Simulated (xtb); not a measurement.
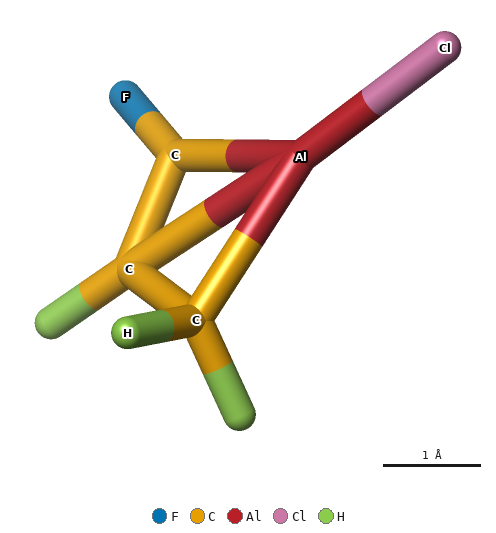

The structure (stick view, seen at a tilt). Sticks mark near contacts. Bond lengths as drawn: Al–C 1.99 to 2.38 Å, Al–Cl 2.02 Å, C–C 1.34 to 1.51 Å, C–F 1.35 Å and C–H 1.08 to 1.09 Å.

## C3H3AlClF: frequency calculation

The run: frequency calculation of C3H3AlClF. Method and program: GFN2-xTB (xtb 6.7.1 later snapshot).

The geometry was optimised with GFN2-xTB.

### The input (start.xyz)
```
9
C3H3AlClF
F      1.23138    -0.79225    -2.18315
C      0.49631    -0.28238    -1.16943
C      0.71522    -0.63724     0.10823
C     -0.19879     0.03141     1.10117
Al    -0.96735     0.91270    -0.53470
Cl    -2.33501     2.19895    -1.26803
H      1.47033    -1.33702     0.43595
H     -0.77721    -0.70229     1.67000
H      0.36513     0.60812     1.83994
```

Command:
```bash
xtb start.xyz --gfn 2 --hess | tee xtb.out
```

### The program's output
```
* xtb version 6.7.1
   ID    Z sym.   atoms
    1    9 F      1
    2    6 C      2-4
    3   13 Al     5
    4   17 Cl     6
    5    1 H      7-9

           -------------------------------------------------
          |                Calculation Setup                |
           -------------------------------------------------

          program call               : xtb start.xyz --gfn 2 --hess
          coordinate file            : start.xyz
          omp threads                :                     1

           -------------------------------------------------
          |                 G F N 2 - x T B                 |
           -------------------------------------------------

      * Hamiltonian:
        H0-scaling (s, p, d)           1.850000    2.230000    2.230000
        zeta-weighting                 0.500000
      * Dispersion:
        s8                             2.700000
        a1                             0.520000
        a2                             5.000000
        s9                             5.000000
      * Repulsion:
        kExp                           1.500000    1.000000
        rExp                           1.000000
      * Coulomb:
        alpha                          2.000000
        third order                    shell-resolved
        anisotropic                    true
        a3                             3.000000
        a5                             4.000000
        cn-shift                       1.200000
        cn-exp                         4.000000
        max-rad                        5.000000

          ...................................................
          :                      SETUP                      :
          :.................................................:
          :  # basis functions                  39          :
          :  # atomic orbitals                  37          :
          :  # shells                           17          :
          :  # electrons                        32          :
          :  max. iterations                   250          :
          :  Hamiltonian                  GFN2-xTB          :
          :  restarted?                      false          :
          :  GBSA solvation                  false          :
          :  PC potential                    false          :
          :  electronic temp.          300.0000000     K    :
          :  accuracy                    1.0000000          :
          :  -> integral cutoff          0.2500000E+02      :
          :  -> integral neglect         0.1000000E-07      :
          :  -> SCF convergence          0.1000000E-05 Eh   :
          :  -> wf. convergence          0.1000000E-03 e    :
          :  Broyden damping             0.4000000          :
          :  net charge                          0          :
          :  unpaired electrons                  0          :
          ...................................................

 iter      E             dE          RMSdq      gap      omega  full diag
   1    -18.4231268 -0.184231E+02  0.133E+01    3.92       0.0  T
   2    -18.4487797 -0.256529E-01  0.780E+00    3.83       1.0  T
   3    -18.4222237  0.265561E-01  0.318E+00    3.59       1.0  T
   4    -18.4546805 -0.324569E-01  0.948E-01    3.81       1.0  T
   5    -18.4579310 -0.325045E-02  0.442E-01    3.79       1.0  T
   6    -18.4584282 -0.497244E-03  0.393E-01    3.79       1.0  T
   7    -18.4586141 -0.185883E-03  0.125E-01    3.81       1.0  T
   8    -18.4586131  0.102378E-05  0.594E-02    3.81       1.0  T
   9    -18.4586242 -0.110872E-04  0.240E-02    3.81       1.4  T
  10    -18.4586249 -0.733262E-06  0.189E-02    3.81       1.8  T
  11    -18.4586256 -0.683491E-06  0.154E-02    3.81       2.2  T
  12    -18.4586263 -0.759208E-06  0.477E-03    3.81       7.0  T
  13    -18.4586263 -0.152082E-07  0.282E-03    3.81      11.8  T
  14    -18.4586264 -0.302823E-07  0.157E-03    3.81      21.3  T
  15    -18.4586264 -0.245638E-07  0.313E-04    3.81     106.5  T
  16    -18.4586264 -0.692264E-09  0.129E-04    3.81     259.1  T

   *** convergence criteria satisfied after 16 iterations ***

         #    Occupation            Energy/Eh            Energy/eV
      -------------------------------------------------------------
         1        2.0000           -1.0623557             -28.9082
       ...           ...                  ...                  ...
        10        2.0000           -0.4865374             -13.2394
        11        2.0000           -0.4639163             -12.6238
        12        2.0000           -0.4626614             -12.5897
        13        2.0000           -0.4620627             -12.5734
        14        2.0000           -0.4071431             -11.0789
        15        2.0000           -0.3967720             -10.7967
        16        2.0000           -0.3944926             -10.7347 (HOMO)
        17                         -0.2543509              -6.9212 (LUMO)
        18                         -0.2295881              -6.2474
        19                         -0.1765253              -4.8035
        20                         -0.1446659              -3.9366
        21                         -0.1095727              -2.9816
       ...                                ...                  ...
        37                          1.2902637              35.1099
      -------------------------------------------------------------
                  HL-Gap            0.1401417 Eh            3.8134 eV
             Fermi-level           -0.3244217 Eh           -8.8280 eV

 SCC (total)                   0 d,  0 h,  0 min,  0.008 sec
 SCC setup                      ...        0 min,  0.000 sec (  0.840%)
 Dispersion                     ...        0 min,  0.000 sec (  0.558%)
 classical contributions        ...        0 min,  0.000 sec (  0.093%)
 integral evaluation            ...        0 min,  0.001 sec ( 11.505%)
 iterations                     ...        0 min,  0.005 sec ( 64.789%)
 molecular gradient             ...        0 min,  0.002 sec ( 20.961%)
 printout                       ...        0 min,  0.000 sec (  1.044%)

         :::::::::::::::::::::::::::::::::::::::::::::::::::::
         ::                     SUMMARY                     ::
         :::::::::::::::::::::::::::::::::::::::::::::::::::::
         :: total energy             -18.305410056494 Eh    ::
         :: gradient norm              0.000106310460 Eh/a0 ::
         :: HOMO-LUMO gap              3.813449872909 eV    ::
         ::.................................................::
         :: SCC energy               -18.458619402606 Eh    ::
         :: -> isotropic ES            0.034414125258 Eh    ::
         :: -> anisotropic ES          0.001506789313 Eh    ::
         :: -> anisotropic XC         -0.004402230095 Eh    ::
         :: -> dispersion             -0.005232719913 Eh    ::
         :: repulsion energy           0.153209346112 Eh    ::
         :: add. restraining           0.000000000000 Eh    ::
         :: total charge              -0.000000000000 e     ::
         :::::::::::::::::::::::::::::::::::::::::::::::::::::

           -------------------------------------------------
          |                Numerical Hessian                |
           -------------------------------------------------
step length          :   0.00500
SCC accuracy         :   0.30000
Hessian scale factor :   1.00000
frozen atoms in %    :   0.00000    0
RMS gradient         :   0.00011
estimated CPU  time      0.00 min

writing file <hessian>, containing the non-mass-weighted Hessian matrix in atomic units (Eₕ/Bohr²).

 projected vibrational frequencies (cm⁻¹)
eigval :       -0.00    -0.00    -0.00     0.00     0.00     0.00
eigval :      102.99   128.29   243.27   302.67   359.98   385.30
eigval :      518.01   546.22   610.74   721.39   805.53   973.70
eigval :     1033.81  1095.79  1131.96  1186.17  1436.16  1572.70
eigval :     2911.12  2940.52  3058.85
           -------------------------------------------------
          |                Property Printout                |
           -------------------------------------------------

    * Orbital Energies and Occupations

         #    Occupation            Energy/Eh            Energy/eV
      -------------------------------------------------------------
         1        2.0000           -1.0623561             -28.9082
       ...           ...                  ...                  ...
         4        2.0000           -0.5881275             -16.0038
         5        2.0000           -0.5531713             -15.0526
         6        2.0000           -0.5340884             -14.5333
         7        2.0000           -0.5073307             -13.8052
         8        2.0000           -0.5013621             -13.6428
         9        2.0000           -0.4904212             -13.3450
        10        2.0000           -0.4865366             -13.2393
        11        2.0000           -0.4639162             -12.6238
        12        2.0000           -0.4626618             -12.5897
        13        2.0000           -0.4620624             -12.5734
        14        2.0000           -0.4071432             -11.0789
        15        2.0000           -0.3967714             -10.7967
        16        2.0000           -0.3944922             -10.7347 (HOMO)
        17                         -0.2543520              -6.9213 (LUMO)
        18                         -0.2295878              -6.2474
        19                         -0.1765262              -4.8035
        20                         -0.1446669              -3.9366
        21                         -0.1095739              -2.9817
        22                         -0.0971122              -2.6426
        23                         -0.0125444              -0.3414
        24                          0.0053479               0.1455
        25                          0.0099112               0.2697
        26                          0.0103302               0.2811
        27                          0.0188343               0.5125
       ...                                ...                  ...
        37                          1.2902623              35.1098
      -------------------------------------------------------------
                  HL-Gap            0.1401402 Eh            3.8134 eV
             Fermi-level           -0.3244221 Eh           -8.8280 eV

     #   Z          covCN         q      C6AA      α(0)
     1   9          0.785    -0.225    11.496     4.005
     2   6          2.618     0.036    27.187     8.528
     3   6          3.487    -0.044    23.261     7.191
     4   6          3.676    -0.162    23.892     7.003
     5  13          3.041     0.318    94.499    19.810
     6  17          0.769    -0.101   102.139    15.460
     7   1          0.926     0.052     2.290     2.367
     8   1          0.924     0.063     2.168     2.303
     9   1          0.924     0.063     2.168     2.303

 Mol. C6AA /au·bohr⁶  :       1768.006153
 Mol. C8AA /au·bohr⁸  :      70869.111279
 Mol. α(0) /au        :         68.968227

Wiberg/Mayer (AO) data.
largest (>0.10) Wiberg bond orders for each atom

 ---------------------------------------------------------------------------
     #   Z sym  total        # sym  WBO       # sym  WBO       # sym  WBO
 ---------------------------------------------------------------------------
     1   9      1.115 --     2      0.959
     2   6      3.770 --     3      1.765     1      0.959     5      0.873
     3   6      3.989 --     2      1.765     4      1.010     7      0.955
                             5      0.168
     4   6      3.951 --     3      1.010     5      0.938     9      0.920
                             8      0.920
     5  13      3.560 --     6      1.414     4      0.938     2      0.873
                             3      0.168
     6  17      1.544 --     5      1.414
     7   1      0.990 --     3      0.955
     8   1      0.996 --     4      0.920
     9   1      0.996 --     4      0.920
Molecule has the following symmetry elements: (sigma)
It seems to be the Cs point group
 ---------------------------------------------------------------------------

Topologies differ in total number of bonds
Writing topology from bond orders to xtbtopo.mol

molecular dipole:
                 x           y           z       tot (Debye)
 q only:       -0.526       0.345       0.883
   full:       -0.426       0.244       0.991       2.813
molecular quadrupole (traceless):
                xx          xy          yy          xz          yz          zz
 q only:        0.383       2.252       1.577       2.541      -1.532      -1.961
  q+dip:        0.632       0.166       1.831       4.684      -3.570      -2.463
   full:        1.023       3.660       2.958       4.188      -2.388      -3.981

           -------------------------------------------------
          |               Frequency Printout                |
           -------------------------------------------------
 projected vibrational frequencies (cm⁻¹)
eigval :       -0.00    -0.00    -0.00     0.00     0.00     0.00
eigval :      102.99   128.29   243.27   302.67   359.98   385.30
eigval :      518.01   546.22   610.74   721.39   805.53   973.70
eigval :     1033.81  1095.79  1131.96  1186.17  1436.16  1572.70
eigval :     2911.12  2940.52  3058.85
 reduced masses (amu)
    1:     10.47    2:     12.91    3:     12.90    4:     12.09    5:      6.56    6:     10.16
    7:     15.32    8:      6.53    9:      2.22   10:      9.87   11:     10.79   12:      7.15
   13:      6.62   14:      1.41   15:      7.04   16:      9.58   17:      1.20   18:      1.46
   19:      1.25   20:      2.53   21:      4.94   22:      1.62   23:      1.11   24:      8.20
   25:      1.10   26:      1.05   27:      1.08
 IR intensities (km·mol⁻¹)
    1:      0.32    2:      1.23    3:      0.58    4:      0.25    5:      0.22    6:      0.53
    7:      4.06    8:      0.59    9:      0.10   10:     15.35   11:      3.81   12:      1.60
   13:     27.13   14:     40.03   15:     92.59   16:    102.39   17:     22.01   18:     24.75
   19:      1.17   20:     36.19   21:    171.05   22:     34.14   23:      1.64   24:     55.50
   25:     15.66   26:     18.17   27:     60.68
 Raman intensities (Ä⁴*amu⁻¹)
    1:      0.00    2:      0.00    3:      0.00    4:      0.00    5:      0.00    6:      0.00
    7:      0.00    8:      0.00    9:      0.00   10:      0.00   11:      0.00   12:      0.00
   13:      0.00   14:      0.00   15:      0.00   16:      0.00   17:      0.00   18:      0.00
   19:      0.00   20:      0.00   21:      0.00   22:      0.00   23:      0.00   24:      0.00
   25:      0.00   26:      0.00   27:      0.00
 output can be read by thermo (or use thermo option).
 writing <g98.out> molden fake output.
 recommended (thermochemical) frequency scaling factor: 1.0
           -------------------------------------------------
          |             Thermodynamic Functions             |
           -------------------------------------------------

cs  symmetry found (for desy threshold:  0.10E+00) used in thermo

          ...................................................
          :                      SETUP                      :
          :.................................................:
          :  # frequencies                          21      :
          :  # imaginary freq.                       0      :
          :  linear?                             false      :
          :  only rotor calc.                    false      :
          :  symmetry                               cs      :
          :  rotational number                       1      :
          :  scaling factor                  1.0000000      :
          :  rotor cutoff                   50.0000000 cm⁻¹ :
          :  imag. cutoff                  -20.0000000 cm⁻¹ :
          :.................................................:

    mode    ω/cm⁻¹     T·S(HO)/kcal·mol⁻¹    T·S(FR)/kcal·mol⁻¹   T·S(vib)
   ------------------------------------------------------------------------
       1    102.99    -1.01280 ( 94.74%)    -0.84234 (  5.26%)    -1.00383
       2    128.29    -0.88598 ( 97.74%)    -0.77730 (  2.26%)    -0.88353
       3    243.27    -0.53036 ( 99.82%)    -0.58779 (  0.18%)    -0.53046
   ------------------------------------------------------------------------

   temp. (K)  partition function   enthalpy   heat capacity  entropy
                                   cal/mol     cal/K/mol   cal/K/mol   J/K/mol
 298.15  VIB   20.2                 2437.666     16.747     14.107
         ROT  0.362E+06              888.727      2.981     28.416
         INT  0.730E+07             3326.394     19.728     42.523
         TR   0.405E+26             1481.212      4.968     40.274
         TOT                        4807.6061    24.6957    82.7968   346.4220

       T/K    H(0)-H(T)+PV         H(T)/Eh          T*S/Eh         G(T)/Eh
   ------------------------------------------------------------------------
    298.15    0.766141E-02    0.579296E-01    0.393394E-01    0.185901E-01
   ------------------------------------------------------------------------

         :::::::::::::::::::::::::::::::::::::::::::::::::::::
         ::                  THERMODYNAMIC                  ::
         :::::::::::::::::::::::::::::::::::::::::::::::::::::
         :: total free energy         -18.286819940757 Eh   ::
         ::.................................................::
         :: total energy              -18.305410056621 Eh   ::
         :: zero point energy           0.050268157460 Eh   ::
         :: G(RRHO) w/o ZPVE           -0.031678041596 Eh   ::
         :: G(RRHO) contrib.            0.018590115864 Eh   ::
         :::::::::::::::::::::::::::::::::::::::::::::::::::::

           -------------------------------------------------
          | TOTAL ENERGY              -18.305410056621 Eh   |
          | TOTAL ENTHALPY            -18.247480491101 Eh   |
          | TOTAL FREE ENERGY         -18.286819940757 Eh   |
          | GRADIENT NORM               0.000106349208 Eh/α |
          | HOMO-LUMO GAP               3.813409873656 eV   |
           -------------------------------------------------

------------------------------------------------------------------------
------------------------------------------------------------------------
 total:
 *  cpu-time:     0 d,  0 h,  0 min,  0.304 sec
 * ratio c/w:     0.999 speedup
 SCF:
 *  cpu-time:     0 d,  0 h,  0 min,  0.008 sec
 * ratio c/w:     1.000 speedup
 analytical hessian:
 *  cpu-time:     0 d,  0 h,  0 min,  0.288 sec
 * ratio c/w:     1.000 speedup
```

### Standard error
```
normal termination of xtb
```

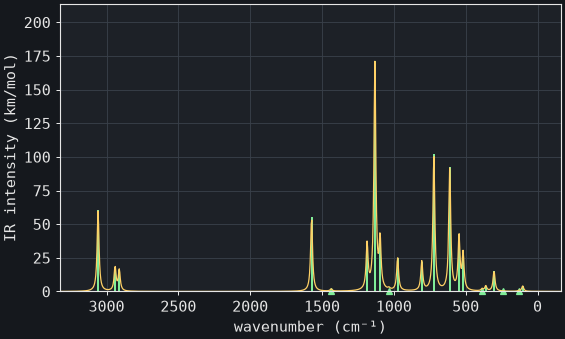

Harmonic infrared spectrum, unscaled: sticks (degenerate modes added up, dark ones marked on the axis) with a Lorentzian envelope of 16 cm⁻¹ full width, scaled to the tallest stick. 21 modes from 103 to 3059 cm⁻¹, none imaginary. The strongest line is at 1132 cm⁻¹ (171 km/mol).

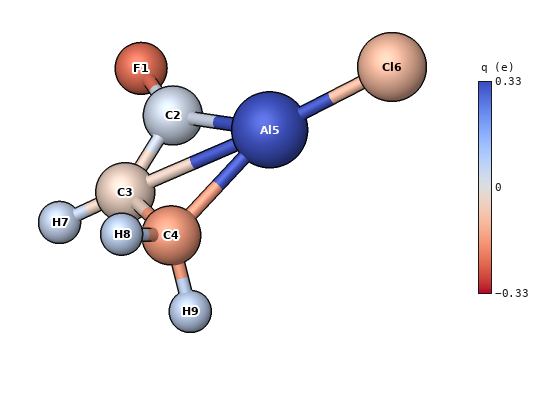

Mulliken charges, as the colour of each atom (ball-and-stick view, seen at a tilt; atoms are numbered from 1 in the order of the input). By element: F −0.22, C −0.16 to +0.04, Al +0.32, Cl −0.10 and H +0.05 to +0.06 e.

### Summary

| quantity | value |
| --- | --- |
| outcome | converged |
| electrons treated | 32 |
| total energy | −18.305410 hartree |
| dispersion energy | −0.005233 hartree |
| basis functions | 39 |
| HOMO | −10.73 eV |
| LUMO | −6.92 eV |
| zero-point energy | 0.050268 hartree |
| dipole moment | 2.81 D |
| wavenumbers, lowest and highest | 103 and 3059 cm⁻¹ |
| hardware | 1 thread of Arm Neoverse V1, 24 GiB of memory available, shared host |
| peak memory | 0.073 GiB |
